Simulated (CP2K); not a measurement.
# GFN1-xTB run of C2H7NSi (SMILES C=NC[SiH3])

What is the energy change on altering one bond length of C2H7NSi at GFN1-xTB? 

The results are computed with CP2K 2026.2.

2 further runs of the same task are left out: 1 that didn't finish, 1 set aside as unsound or not needed. Runs told in other sessions of the task aren't counted.

## Step 1: The molecule

C2H7NSi has 11 atoms, charge 0, and is taken as a singlet. As SMILES, `C=NC[SiH3]`. The shape is that of a PBE0-D4/def2-TZVP optimisation. This is one conformer, not always the lowest.

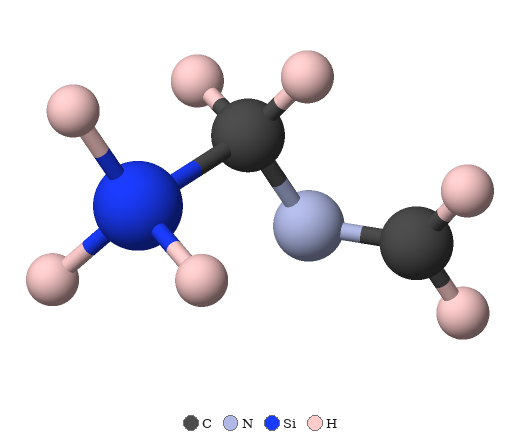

Viewed from a chosen angle; carbon dark grey, nitrogen light blue, silicon blue, hydrogen pink.

## Step 2: A single-point energy at GFN1-xTB

File molecule.inp:

```
&GLOBAL
  PROJECT molecule
  RUN_TYPE ENERGY
  PRINT_LEVEL MEDIUM
&END GLOBAL

&FORCE_EVAL
  METHOD QS
  &DFT
    &QS
      METHOD XTB
      EPS_DEFAULT 1.0E-10
      &XTB
        GFN_TYPE 1
        CHECK_ATOMIC_CHARGES F
      &END XTB
    &END QS
    &POISSON
      PERIODIC NONE
      POISSON_SOLVER ANALYTIC
    &END POISSON
    &SCF
      SCF_GUESS ATOMIC
      EPS_SCF 1.0E-06
      MAX_SCF 100
      &DIAGONALIZATION
        ALGORITHM STANDARD
      &END DIAGONALIZATION
      &MIXING
        METHOD BROYDEN_MIXING
        ALPHA 0.3
        NBUFFER 8
      &END MIXING
    &END SCF
    &PRINT
      &MOMENTS
        PERIODIC F
        REFERENCE COM
        MAX_MOMENT 1
      &END MOMENTS
      &MO ON
        ENERGIES T
        OCCUPATION_NUMBERS T
        NDIGITS 6
        &EACH
          QS_SCF 0
        &END EACH
        ADD_LAST NUMERIC
      &END MO
      &HIRSHFELD OFF
      &END HIRSHFELD
    &END PRINT
  &END DFT
  &SUBSYS
    &CELL
      ABC 12.9 15.2 13.3
      PERIODIC NONE
    &END CELL
    &COORD
      C      5.518750     9.327600     7.268900
      N      5.159550     8.171400     6.923000
      C      5.859150     7.041300     7.467600
      Si     6.864450     6.200900     6.102300
      H      5.012250    10.191800     6.841800
      H      6.325050     9.517300     7.991600
      H      5.128250     6.306900     7.822900
      H      6.523350     7.296600     8.309500
      H      7.887750     7.147000     5.585100
      H      5.978350     5.775300     4.990500
      H      7.548050     5.008200     6.672600
    &END COORD
  &END SUBSYS
&END FORCE_EVAL
```

Launch:

```sh
$ OMP_NUM_THREADS=1 cp2k.psmp -i molecule.inp > molecule.out 2>&1
```

The log of the run:

```text
CP2K| version string:                                       CP2K version 2026.2
[...]
 GLOBAL| Method name                                                        CP2K
[...]
 GLOBAL| Run type                                                         ENERGY
[...]
                             - Atoms:                                         11
[...]
                             - Spherical basis functions:                     35
[...]
 Number of electrons:                                                         24
[...]
     1 NoMix/Diag. 0.30E+00    0.0     0.65794342       -12.9265695492 -1.29E+01
[...]
    41 Broy./Diag. 0.30E+00    0.0     0.00000089       -13.0011049667  3.71E-07
  *** SCF run converged in    41 steps ***
[...]
 TB_DIPOLE| Moment [Debye]          0.59329963       0.04092042       0.81542154
 TB_DIPOLE| Derivative [a.u.]       0.00000000       0.00000000       0.00000000
[...]
 ENERGY| Total FORCE_EVAL ( QS ) energy [hartree]            -13.001104966712358
[...]
```

Run time: 0.32 s. Hardware: 1 thread of Arm Neoverse V2, shared host.

## Step 3: The distorted shape at the same level

File calc.inp:

```
&GLOBAL
 PROJECT_NAME calc
 RUN_TYPE ENERGY
 PRINT_LEVEL MEDIUM
&END GLOBAL

&FORCE_EVAL
 METHOD Quickstep
 &DFT
  &QS
   METHOD XTB
   EPS_DEFAULT 1.0E-10
   &XTB
    GFN_TYPE 1
    CHECK_ATOMIC_CHARGES F
   &END XTB
  &END QS
  ! cluster boundary conditions
  &POISSON
   PERIODIC NONE
   POISSON_SOLVER ANALYTIC
  &END POISSON
  &SCF
   SCF_GUESS ATOMIC
   EPS_SCF 1.0E-06
   MAX_SCF 100
   &DIAGONALIZATION
    ALGORITHM STANDARD
   &END DIAGONALIZATION
   &MIXING
    METHOD BROYDEN_MIXING
    ALPHA 0.3
    NBUFFER 8
   &END MIXING
  &END SCF
  ! extra output
  &PRINT
   &MOMENTS
    PERIODIC F
    REFERENCE COM
    MAX_MOMENT 1
   &END MOMENTS
   &MO ON
    ENERGIES T
    OCCUPATION_NUMBERS T
    NDIGITS 6
    &EACH
     QS_SCF 0
    &END EACH
    ADD_LAST NUMERIC
   &END MO
   &HIRSHFELD OFF
   &END HIRSHFELD
  &END PRINT
 &END DFT
 ! structure
 &SUBSYS
  &CELL
   ABC 12.9 15.2 13.5
   PERIODIC NONE
  &END CELL
  &COORD
   C      5.518750     9.327600     7.452300
   N      5.159550     8.171400     7.106400
   C      5.859150     7.041300     7.651000
   Si     6.864450     6.200900     6.285700
   H      5.012250    10.191800     7.025200
   H      6.325050     9.517300     8.175000
   H      5.128250     6.306900     8.006300
   H      6.523350     7.296600     8.492901
   H      7.887750     7.147000     5.768500
   H      5.845410     5.711448     5.007100
   H      7.548050     5.008200     6.856000
  &END COORD
 &END SUBSYS
&END FORCE_EVAL
```

Launch:

```sh
$ OMP_NUM_THREADS=1 cp2k.psmp -i calc.inp > calc.out 2>&1
```

The log of the run:

```text
CP2K| version string:                                       CP2K version 2026.2
[...]
 GLOBAL| Method name                                                        CP2K
[...]
 GLOBAL| Run type                                                         ENERGY
[...]
                             - Atoms:                                         11
[...]
                             - Spherical basis functions:                     35
[...]
 Number of electrons:                                                         24
[...]
     1 NoMix/Diag. 0.30E+00    0.0     0.65924932       -12.9105367242 -1.29E+01
[...]
    54 Broy./Diag. 0.30E+00    0.0     0.00000055       -12.9869881397  5.09E-07
  *** SCF run converged in    54 steps ***
[...]
 TB_DIPOLE| Moment [Debye]          0.77920246       0.10525055       1.01557940
 TB_DIPOLE| Derivative [a.u.]       0.00000000       0.00000000       0.00000000
[...]
 ENERGY| Total FORCE_EVAL ( QS ) energy [hartree]            -12.986988139714772
[...]
```

Wall time 0.32 s (1 thread of Arm Neoverse V2, shared host).

## Step 4: Outcome

Level: GFN1-xTB.

| quantity | value |
| --- | --- |
| first shape: total energy | -13.00110 Eh |
| first shape: dipole moment (from atomic charges alone) | 1.01 D |
| first shape: HOMO energy | -11.36 eV |
| first shape: dispersion energy | -8.93 kJ/mol |
| distorted shape: total energy | -12.98699 Eh |
| distorted shape: dipole moment (from atomic charges alone) | 1.28 D |
| distorted shape: HOMO energy | -11.36 eV |
| distorted shape: dispersion energy | -8.97 kJ/mol |
| energy change with the Si4–H10 bond stretched from 1.484 to 1.707 Å | 0.384 eV |

What this shows: With the Si4–H10 bond stretched from 1.484 to 1.707 Å the energy rises by 0.38 eV (37.1 kJ/mol). The first shape isn't relaxed at this level, so the change isn't measured from a minimum. The dipole (first shape) comes from point charges on the atoms alone, without atomic dipoles, so it is partial. The dipole (distorted shape) comes from point charges on the atoms alone, without atomic dipoles, so it is partial.
